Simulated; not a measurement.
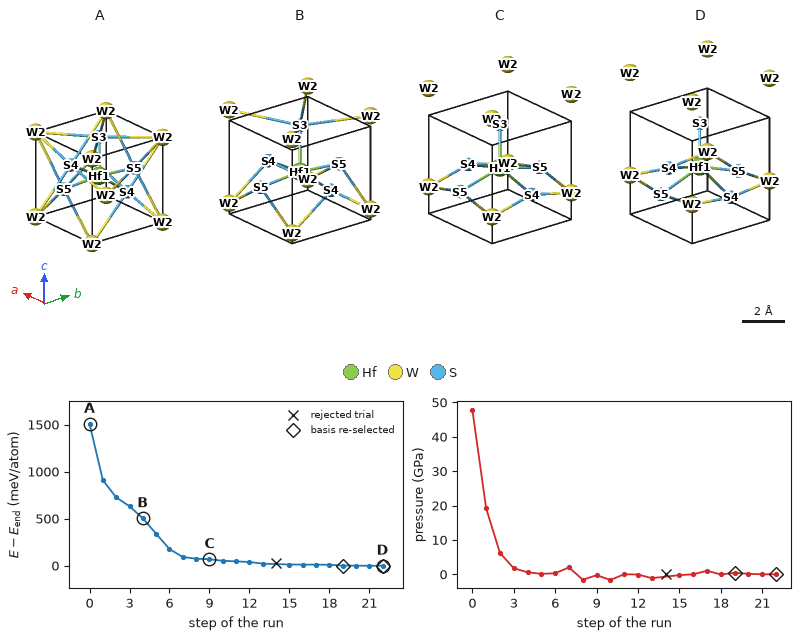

Frames of a relaxation of solid HfWS₃ (built on the tetragonal perovskite type) (coarse preliminary run), marked on the history of the run. The picture is a ball-and-stick view of the cell of the calculation, seen from a free direction.

Case: tetragonal perovskite type (P4mm, No. 99).

Method: DFT PBE, scalar-relativistic, plane waves, PAW. (plane-wave cutoff 420 eV; k-point mesh 4 × 4 × 4; occupations gaussian; smearing width 0.1 eV; collinear spin; cell and atoms relaxed; force threshold 0.04 eV/Å; at most 70 steps)

Q: Describe the path.

A: The energy falls by 1509 meV per atom in 19 accepted moves (22 points after the start). The largest force component goes from 7.7 to 0.032 eV/Å. Pressure: 47.91 GPa at the start and 0.03 GPa at the end. The line search rejected the trial step at point 14 of the run, counted from 0. The SCF was repeated twice at an unchanged geometry on a basis and grid sized afresh for the cell, which shifted the energy by 8.6 meV per atom at most. W2 moves most relative to the cell: 2.04 Å along +c. Largest moves by element: W 2.04 Å, S 0.80 Å, Hf 0.12 Å. The drawn cell changes as follows: a = b 4.376 → 4.800 Å (+9.7 %), c 4.431 → 5.366 Å (+21.1 %); the volume changes by +45.7 %. Some distances before and after: W2–S4 3.161 → 6.100 Å, W2–S3 3.096 → 4.217 Å, Hf1–S3 2.393 → 3.103 Å, W2–S4 (another image) 3.067 → 2.412 Å. Near contacts open, among them: W2–S3 (3.10 → 4.22 Å), W2–S4 (3.16 → 6.10 Å), W2–S5 (3.16 → 6.10 Å). Bond angles that change, for instance: W2–S5–W2 91.0° → 168.4°, S4–W2–S4 91.0° → 168.4°, Hf1–S5–Hf1 173.0° → 141.3°. The space group stays P4mm (No. 99). The run took 6.3 min on 1 thread of Arm Neoverse V1, with other jobs on the host, peak memory 0.45 GiB. Energy changes below include the shifts from bases selected anew. From step 0 to 4: W2 moves most (0.56 Å), volume +36.1 %, energy −1004 meV per atom. From step 4 to 9: W2 moves most (0.81 Å), volume +7.6 %, energy −435 meV per atom. From step 9 to 22: W2 moves most (0.58 Å), volume −0.5 %, energy −69.4 meV per atom.

```json
{"step": "0", "E − E(0), meV/atom": "0.00", "largest force component, eV/Å": "7.7290", "pressure, GPa": "47.91", "volume, Å³/atom": "16.969", "note": ""}
{"step": "1", "E − E(0), meV/atom": "-598.86", "largest force component, eV/Å": "1.2955", "pressure, GPa": "19.21", "volume, Å³/atom": "19.473", "note": ""}
{"step": "2", "E − E(0), meV/atom": "-781.21", "largest force component, eV/Å": "0.7600", "pressure, GPa": "6.24", "volume, Å³/atom": "21.704", "note": ""}
{"step": "3", "E − E(0), meV/atom": "-875.98", "largest force component, eV/Å": "1.7505", "pressure, GPa": "1.80", "volume, Å³/atom": "22.731", "note": ""}
{"step": "4", "E − E(0), meV/atom": "-1003.98", "largest force component, eV/Å": "2.5366", "pressure, GPa": "0.63", "volume, Å³/atom": "23.088", "note": ""}
{"step": "5", "E − E(0), meV/atom": "-1168.67", "largest force component, eV/Å": "2.8100", "pressure, GPa": "0.17", "volume, Å³/atom": "23.363", "note": ""}
{"step": "6", "E − E(0), meV/atom": "-1331.14", "largest force component, eV/Å": "2.1277", "pressure, GPa": "0.34", "volume, Å³/atom": "23.464", "note": ""}
{"step": "7", "E − E(0), meV/atom": "-1415.38", "largest force component, eV/Å": "0.5952", "pressure, GPa": "2.05", "volume, Å³/atom": "23.576", "note": ""}
{"step": "8", "E − E(0), meV/atom": "-1433.56", "largest force component, eV/Å": "0.7336", "pressure, GPa": "-1.56", "volume, Å³/atom": "25.044", "note": ""}
{"step": "9", "E − E(0), meV/atom": "-1439.28", "largest force component, eV/Å": "0.2802", "pressure, GPa": "-0.21", "volume, Å³/atom": "24.841", "note": ""}
{"step": "10", "E − E(0), meV/atom": "-1455.81", "largest force component, eV/Å": "0.3909", "pressure, GPa": "-1.61", "volume, Å³/atom": "24.962", "note": ""}
{"step": "11", "E − E(0), meV/atom": "-1461.99", "largest force component, eV/Å": "0.3915", "pressure, GPa": "0.05", "volume, Å³/atom": "24.711", "note": ""}
{"step": "12", "E − E(0), meV/atom": "-1468.79", "largest force component, eV/Å": "0.3947", "pressure, GPa": "-0.03", "volume, Å³/atom": "24.729", "note": ""}
{"step": "13", "E − E(0), meV/atom": "-1486.00", "largest force component, eV/Å": "0.1718", "pressure, GPa": "-1.09", "volume, Å³/atom": "24.452", "note": ""}
{"step": "14", "E − E(0), meV/atom": "-1482.04", "largest force component, eV/Å": "0.3680", "pressure, GPa": "0.21", "volume, Å³/atom": "23.724", "note": "rejected"}
{"step": "15", "E − E(0), meV/atom": "-1495.56", "largest force component, eV/Å": "0.1472", "pressure, GPa": "-0.20", "volume, Å³/atom": "24.155", "note": ""}
{"step": "16", "E − E(0), meV/atom": "-1496.45", "largest force component, eV/Å": "0.2095", "pressure, GPa": "0.04", "volume, Å³/atom": "24.020", "note": ""}
{"step": "17", "E − E(0), meV/atom": "-1496.85", "largest force component, eV/Å": "0.1490", "pressure, GPa": "1.07", "volume, Å³/atom": "23.955", "note": ""}
{"step": "18", "E − E(0), meV/atom": "-1497.96", "largest force component, eV/Å": "0.0262", "pressure, GPa": "-0.02", "volume, Å³/atom": "24.172", "note": ""}
{"step": "19", "E − E(0), meV/atom": "-1506.52", "largest force component, eV/Å": "0.0374", "pressure, GPa": "0.49", "volume, Å³/atom": "24.172", "note": "same geometry, new basis"}
{"step": "20", "E − E(0), meV/atom": "-1507.84", "largest force component, eV/Å": "0.0617", "pressure, GPa": "0.18", "volume, Å³/atom": "24.422", "note": ""}
{"step": "21", "E − E(0), meV/atom": "-1508.63", "largest force component, eV/Å": "0.0308", "pressure, GPa": "0.04", "volume, Å³/atom": "24.724", "note": ""}
{"step": "22", "E − E(0), meV/atom": "-1508.73", "largest force component, eV/Å": "0.0315", "pressure, GPa": "0.03", "volume, Å³/atom": "24.724", "note": "same geometry, new basis"}
```
